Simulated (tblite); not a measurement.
**C$_{6}$H$_{11}$NSi: geometry relaxation (part 1 of 3)**

System: C$_{6}$H$_{11}$NSi.
Method: GFN2-xTB geometry optimisation, gas phase (tblite 0.8.0).

It belongs to a series of runs on one base structure; here: H on C replaced by ethynyl.

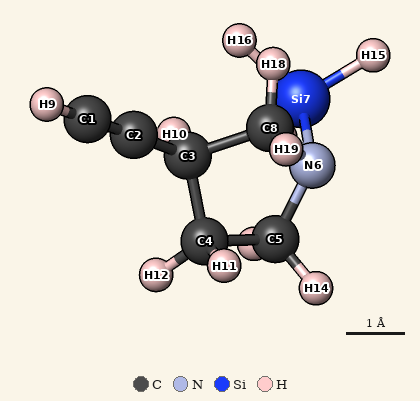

The structure as given in the input (ball-and-stick view, seen at a tilt; atoms are numbered from 1 in the order of the input).

### Input
```
{"job": {"kind": "relax", "xc": "GFN2-xTB", "basis": "xTB"}, "charge": 0, "multiplicity": 1}
C      2.650100     0.745600     2.059200
C      1.692500     0.431900     1.408400
C      0.544300     0.015800     0.648300
C      0.694300    -1.338100    -0.002300
C     -0.480700    -1.283300    -0.958500
N     -0.690600     0.110000    -1.267400
Si    -2.172200     0.787500    -0.493900
C      0.401100     0.853600    -0.631700
H      3.511500     1.040500     2.628900
H     -0.420900     0.049100     1.185300
H      1.588700    -1.410400    -0.628700
H      0.591800    -2.184100     0.726400
H     -1.363600    -1.717400    -0.415000
H     -0.292500    -1.879000    -1.888900
H     -2.746400     1.730400    -1.445500
H     -1.798900     1.597400     0.711800
H     -3.112900    -0.244900    -0.078800
H      0.071900     1.880200    -0.370300
H      1.322700     0.824600    -1.194700
```

The first line tells a small driver script what to run in tblite; the rest is the geometry in Å.

Command:
```bash
OMP_NUM_THREADS=1 python <driver script> task.json out
```

### What the program printed
```
step      E/eV     max force
  0    -626.92463    2.195
  1    -627.10259    0.950
  2    -627.16345    2.109
  3    -627.20135    2.634
  4    -627.28212    0.612
  5    -627.33322    0.655
  6    -627.36844    0.918
  7    -627.41330    0.780
  8    -627.44690    0.414
  9    -627.47251    0.381
 10    -627.49795    0.424
 11    -627.52805    0.596
 12    -627.56036    0.503
 13    -627.58553    0.322
 14    -627.59895    0.212
 15    -627.60752    0.219
 16    -627.61640    0.204
 17    -627.62345    0.179
 18    -627.62795    0.151
 19    -627.63115    0.155
 20    -627.63465    0.168
 21    -627.63931    0.170
 22    -627.64432    0.142
 23    -627.64868    0.140
 24    -627.65276    0.174
 25    -627.65798    0.198
 26    -627.66500    0.195
 27    -627.67280    0.236
 28    -627.68009    0.222
 29    -627.68714    0.171
 30    -627.69510    0.190
 31    -627.70417    0.240
 32    -627.71263    0.214
 33    -627.72006    0.256
 34    -627.72830    0.303
 35    -627.73858    0.279
 36    -627.74888    0.238
 37    -627.75631    0.164
 38    -627.76118    0.164
 39    -627.76515    0.311
 40    -627.76957    0.267
 41    -627.77442    0.156
 42    -627.77965    0.398
 43    -627.78167    0.154
 44    -627.78409    0.107
 45    -627.78821    0.240
 46    -627.78964    0.103
 47    -627.79138    0.104
 48    -627.79428    0.095
 49    -627.79532    0.084
 50    -627.79662    0.079
 51    -627.79754    0.057
 52    -627.79822    0.054
 53    -627.79872    0.045
 54    -627.79908    0.050
 55    -627.79940    0.046
 56    -627.79966    0.037
 57    -627.79991    0.033
 58    -627.80018    0.035
 59    -627.80050    0.036
 60    -627.80082    0.037
 61    -627.80111    0.043
 62    -627.80139    0.043
 63    -627.80173    0.049
 64    -627.80212    0.048
 65    -627.80256    0.049
 66    -627.80298    0.049
 67    -627.80342    0.047
 68    -627.80387    0.054
 69    -627.80434    0.053
 70    -627.80476    0.043
 71    -627.80520    0.067
 72    -627.80568    0.089
 73    -627.80633    0.088
 74    -627.80692    0.128
 75    -627.80764    0.055
 76    -627.80819    0.066
 77    -627.80899    0.070
 78    -627.80948    0.047
 79    -627.81002    0.056
 80    -627.81037    0.080
 81    -627.81084    0.070
 82    -627.81132    0.099
 83    -627.81173    0.130
 84    -627.81242    0.118
 85    -627.81312    0.124
 86    -627.81393    0.063
 87    -627.81464    0.104
 88    -627.81428    0.148
 89    -627.81560    0.060
 90    -627.81590    0.054
 91    -627.81652    0.075
 92    -627.81704    0.080
 93    -627.81783    0.098
 94    -627.81855    0.043
 95    -627.81904    0.045
 96    -627.81925    0.036
 97    -627.81936    0.141
 98    -627.81967    0.041
 99    -627.82000    0.045
100    -627.82039    0.059
101    -627.82082    0.038
102    -627.82116    0.043
103    -627.82152    0.042
104    -627.82190    0.046
105    -627.82242    0.057
106    -627.82306    0.068
107    -627.82378    0.060
108    -627.82426    0.091
109    -627.82463    0.068
110    -627.82521    0.041
111    -627.82572    0.039
112    -627.82632    0.044
113    -627.82709    0.060
114    -627.82762    0.050
115    -627.82791    0.033
116    -627.82812    0.033
117    -627.82836    0.038
118    -627.82860    0.035
119    -627.82875    0.038
120    -627.82889    0.020
121    -627.82897    0.034
122    -627.82905    0.021
123    -627.82915    0.024
124    -627.82932    0.031
125    -627.82948    0.033
126    -627.82970    0.034
127    -627.82991    0.056
128    -627.83010    0.053
129    -627.83027    0.054
130    -627.83043    0.036
131    -627.83060    0.031
132    -627.83079    0.024
133    -627.83101    0.031
134    -627.83125    0.032
135    -627.83148    0.045
136    -627.83168    0.051
137    -627.83186    0.049
138    -627.83202    0.036
139    -627.83217    0.025
140    -627.83228    0.022
141    -627.83235    0.019
142    -627.83241    0.017
143    -627.83246    0.017
144    -627.83251    0.026
145    -627.83255    0.027
146    -627.83260    0.025
147    -627.83265    0.018
148    -627.83271    0.020
149    -627.83275    0.016
150    -627.83278    0.014
151    -627.83281    0.017
152    -627.83285    0.020
153    -627.83291    0.026
154    -627.83298    0.027
155    -627.83306    0.019
156    -627.83312    0.017
157    -627.83317    0.024
158    -627.83322    0.019
159    -627.83326    0.035
160    -627.83330    0.018
161    -627.83333    0.013
162    -627.83336    0.009
```

### Trajectory as extended XYZ (Å, eV, eV/Å), 26 of the 163 frames kept, from step=0 to step=162
```
19
Properties=species:S:1:pos:R:3:forces:R:3 step=0 energy=-626.92463
C     2.6501    0.7456    2.0592    0.4990   0.1880   0.3240
C     1.6925    0.4319    1.4084    0.1690  -0.0370   0.6870
C     0.5443    0.0158    0.6483    1.0950   0.4870  -0.0840
C     0.6943   -1.3381   -0.0023   -0.1840  -1.2300   0.3870
C    -0.4807   -1.2833   -0.9585   -0.6890  -1.3800  -0.2220
N    -0.6906    0.1100   -1.2674   -1.5810   1.4060   0.5850
Si   -2.1722    0.7875   -0.4939    0.4090   0.2810  -0.5840
C     0.4011    0.8536   -0.6317   -1.0040   0.0680   0.8110
H     3.5115    1.0405    2.6289   -0.7030  -0.2220  -0.5060
H    -0.4209    0.0491    1.1853    0.7100   0.0230   0.2100
H     1.5887   -1.4104   -0.6287    0.2240  -0.0730   0.6550
H     0.5918   -2.1841    0.7264    0.3990   0.5960  -0.6980
H    -1.3636   -1.7174   -0.4150    0.4840   0.1070  -0.8040
H    -0.2925   -1.8790   -1.8889   -0.2260   0.3990   0.5700
H    -2.7464    1.7304   -1.4455    0.0510  -0.0760  -0.1050
H    -1.7989    1.5974    0.7118   -0.4100  -0.2370  -0.2710
H    -3.1129   -0.2449   -0.0788    0.0350  -0.0770  -0.0470
H     0.0719    1.8802   -0.3703    0.5880  -0.4120  -0.5970
H     1.3227    0.8246   -1.1947    0.1320   0.1880  -0.3130
19
Properties=species:S:1:pos:R:3:forces:R:3 step=6 energy=-627.36844
C     2.6764    0.7549    2.0744    0.7510   0.2390   0.4700
C     1.7134    0.4092    1.4649   -0.0200  -0.2000  -0.3850
C     0.6116    0.0095    0.6464    0.1150   0.1870   0.1500
C     0.6867   -1.3608   -0.0063    0.1150  -0.2330   0.1360
C    -0.5119   -1.2861   -0.9581   -0.0440  -0.4090   0.0670
N    -0.7657    0.1350   -1.1811   -0.2370   0.3030   0.0120
Si   -2.2244    0.8253   -0.5141    0.1340  -0.0170  -0.2320
C     0.3709    0.8423   -0.6115   -0.0030   0.1190   0.1040
H     3.5176    1.0480    2.6344   -0.1300  -0.0110  -0.0180
H    -0.3011    0.0542    1.2375   -0.1460   0.0100   0.2780
H     1.6286   -1.4410   -0.5473    0.0390  -0.0730  -0.1030
H     0.6317   -2.1853    0.6998   -0.1080  -0.0580   0.0470
H    -1.3871   -1.7557   -0.4937    0.0760  -0.0290  -0.0990
H    -0.3174   -1.8373   -1.8859    0.0380   0.2860  -0.1070
H    -2.7578    1.7461   -1.4980   -0.0700   0.0400  -0.1840
H    -1.8743    1.5779    0.6895   -0.2310   0.1830   0.1830
H    -3.1051   -0.2460   -0.0979   -0.2570  -0.1740  -0.0530
H     0.1334    1.8864   -0.4273   -0.0530   0.0620   0.0820
H     1.2647    0.8327   -1.2330    0.0320  -0.2250  -0.3480
19
Properties=species:S:1:pos:R:3:forces:R:3 step=13 energy=-627.58553
C     2.7839    0.7654    2.1199   -0.0770  -0.0670  -0.1560
C     1.9035    0.3823    1.4010   -0.1820   0.0150   0.0750
C     0.7069    0.0055    0.6794   -0.0130  -0.0330  -0.1830
C     0.6834   -1.3874    0.0261    0.1240   0.1230   0.0090
C    -0.5074   -1.2697   -0.9469   -0.0880   0.0640   0.0470
N    -0.8209    0.1526   -1.0547    0.0200  -0.0110   0.0930
Si   -2.3113    0.8484   -0.5379   -0.1520  -0.0820   0.1300
C     0.3663    0.8260   -0.5830    0.0770   0.0590  -0.0230
H     3.5864    1.0876    2.7150    0.0220  -0.0400  -0.0670
H    -0.1653    0.0822    1.3553    0.3110   0.0680  -0.0500
H     1.6107   -1.5123   -0.5302    0.1050  -0.1360  -0.0170
H     0.5873   -2.2102    0.7325   -0.0890   0.0640   0.0100
H    -1.3646   -1.8181   -0.5708   -0.2030  -0.1220   0.0060
H    -0.2754   -1.6542   -1.9447    0.1510  -0.0660   0.0170
H    -2.7886    1.7300   -1.6030    0.0110  -0.0490  -0.0260
H    -2.1201    1.6400    0.6903   -0.0880   0.0280  -0.0360
H    -3.2093   -0.2581   -0.2042   -0.0690   0.0360  -0.1130
H     0.1720    1.8808   -0.4065    0.0820   0.0280   0.0670
H     1.1528    0.7184   -1.3450    0.0580   0.1210   0.2170
19
Properties=species:S:1:pos:R:3:forces:R:3 step=19 energy=-627.63115
C     2.8182    0.7565    2.1019    0.0020  -0.0170  -0.0750
C     1.9411    0.3814    1.3780    0.0730  -0.0180  -0.0070
C     0.7486    0.0045    0.6649   -0.0350  -0.0430   0.0380
C     0.6907   -1.3925    0.0291   -0.0330   0.0380   0.0630
C    -0.5116   -1.2625   -0.9344    0.0330   0.0940  -0.0100
N    -0.8394    0.1577   -0.9923    0.0300   0.0210  -0.0420
Si   -2.3527    0.8409   -0.5303   -0.0480  -0.0090   0.0090
C     0.3676    0.8335   -0.5698    0.0110  -0.0090   0.0270
H     3.6056    1.0808    2.7106    0.1200  -0.0060  -0.0100
H    -0.0769    0.1057    1.3823   -0.0660  -0.0500  -0.0090
H     1.6117   -1.5741   -0.5318   -0.0590  -0.0510   0.1120
H     0.5470   -2.1902    0.7532    0.0480  -0.0110   0.0580
H    -1.3721   -1.8462   -0.6026    0.0350   0.0300  -0.0340
H    -0.2283   -1.6026   -1.9368   -0.0410  -0.0480  -0.0260
H    -2.7928    1.6994   -1.6330   -0.0010  -0.0120  -0.0160
H    -2.2326    1.6725    0.6831   -0.0420  -0.0750  -0.0530
H    -3.2798   -0.2632   -0.2735    0.0280   0.0350  -0.0420
H     0.1994    1.8896   -0.3702   -0.0160  -0.0200   0.0030
H     1.1464    0.7183   -1.3360   -0.0380   0.1500   0.0150
19
Properties=species:S:1:pos:R:3:forces:R:3 step=26 energy=-627.66500
C     2.8975    0.7431    2.0451   -0.0410  -0.0690  -0.0570
C     1.9902    0.3610    1.3615    0.0690   0.0650   0.0180
C     0.7720    0.0058    0.6757    0.0120  -0.0580   0.1060
C     0.6730   -1.3996    0.0683   -0.0020  -0.0560  -0.0590
C    -0.5038   -1.2431   -0.9336    0.1140  -0.0540   0.0780
N    -0.8345    0.1772   -0.9679   -0.0310  -0.0760  -0.0060
Si   -2.3826    0.8233   -0.5661    0.0100   0.0510  -0.0160
C     0.3633    0.8613   -0.5306   -0.0620  -0.0140   0.0150
H     3.7040    1.0471    2.6438    0.0470  -0.0260  -0.0910
H    -0.0372    0.0961    1.4079   -0.1050   0.0880   0.1230
H     1.5950   -1.6580   -0.4529    0.0320   0.0700  -0.0640
H     0.5079   -2.1693    0.8254   -0.1470   0.1040  -0.0740
H    -1.3731   -1.8359   -0.6423    0.0330   0.0500   0.0010
H    -0.1986   -1.5744   -1.9376    0.0030   0.0680   0.1010
H    -2.8000    1.6686   -1.6838    0.0110   0.0580  -0.0700
H    -2.3645    1.6441    0.6569    0.0410  -0.0480  -0.0250
H    -3.3310   -0.2699   -0.3705    0.0520  -0.0900  -0.0210
H     0.1829    1.9068   -0.2962   -0.1330   0.0300   0.1110
H     1.1295    0.8249   -1.3104    0.0970  -0.0930  -0.0710
19
Properties=species:S:1:pos:R:3:forces:R:3 step=32 energy=-627.71263
C     3.0189    0.6870    1.9423    0.0440   0.0000  -0.0100
C     2.0354    0.3532    1.3460   -0.0520  -0.0140  -0.0370
C     0.7746    0.0133    0.7289   -0.0470   0.1170  -0.0200
C     0.6498   -1.3925    0.1225   -0.0790   0.0480   0.0690
C    -0.4787   -1.2179   -0.9167   -0.0850  -0.0260  -0.0690
N    -0.8290    0.1922   -0.9404   -0.0250   0.0090   0.0310
Si   -2.4153    0.8051   -0.6547    0.0600  -0.0690  -0.0480
C     0.3360    0.8938   -0.4574   -0.0270   0.0590   0.0640
H     3.8898    0.9724    2.4566   -0.0280  -0.0460  -0.0870
H    -0.0129    0.1264    1.4897    0.0910  -0.0160   0.0130
H     1.5839   -1.7143   -0.3483   -0.1310   0.0960   0.0910
H     0.3668   -2.1081    0.8903    0.1080  -0.1500  -0.0070
H    -1.3631   -1.8042   -0.6716    0.0200  -0.1150  -0.0010
H    -0.1358   -1.5267   -1.9093    0.0530  -0.0110  -0.0760
H    -2.7896    1.6594   -1.7874    0.0530   0.0060   0.0400
H    -2.4962    1.5565    0.6025    0.0310   0.1030   0.0230
H    -3.3288   -0.3276   -0.5266    0.0170  -0.0820  -0.0750
H     0.0708    1.8980   -0.1359    0.0960   0.1250  -0.0890
H     1.1137    0.9432   -1.2379   -0.0970  -0.0350   0.1870
19
Properties=species:S:1:pos:R:3:forces:R:3 step=39 energy=-627.76515
C     3.1553    0.6041    1.7790    0.1790   0.0640   0.0120
C     2.0911    0.3459    1.2988   -0.2890  -0.1070  -0.0440
C     0.7601    0.0432    0.8189   -0.0960   0.0340  -0.0280
C     0.5842   -1.3680    0.2179    0.0950   0.0710   0.0440
C    -0.4580   -1.1887   -0.8985   -0.0760   0.1010  -0.0030
N    -0.8474    0.2081   -0.8731    0.0580   0.0560   0.0360
Si   -2.4644    0.7635   -0.7505   -0.0020   0.0120  -0.0570
C     0.2690    0.9475   -0.3316    0.0780  -0.0970  -0.0020
H     4.0984    0.8468    2.1705   -0.0050  -0.0290  -0.0360
H     0.0580    0.1747    1.6507    0.0070  -0.0550   0.0490
H     1.5231   -1.7274   -0.1946    0.1410  -0.0120   0.0140
H     0.2384   -2.0825    0.9602    0.0520  -0.0080   0.1100
H    -1.3269   -1.8283   -0.7397   -0.0150   0.0200  -0.0630
H    -0.0314   -1.4416   -1.8778    0.0500   0.0410   0.0140
H    -2.7415    1.6482   -1.8898   -0.0140   0.0000   0.0310
H    -2.6562    1.4992    0.5031   -0.0690   0.0490   0.0370
H    -3.3054   -0.4332   -0.7811   -0.0230   0.0430  -0.0120
H    -0.0231    1.9444    0.0113   -0.0130  -0.1750  -0.0860
H     1.0670    1.0533   -1.0810   -0.0580  -0.0070  -0.0150
```

The GFN2-xTB geometry optimisation behind this (19 atoms in its input) needed 1.2 s of wall time on one thread of Arm Neoverse V1, with a peak memory of 0.18 GiB. The host was shared with other jobs, which can slow a run.
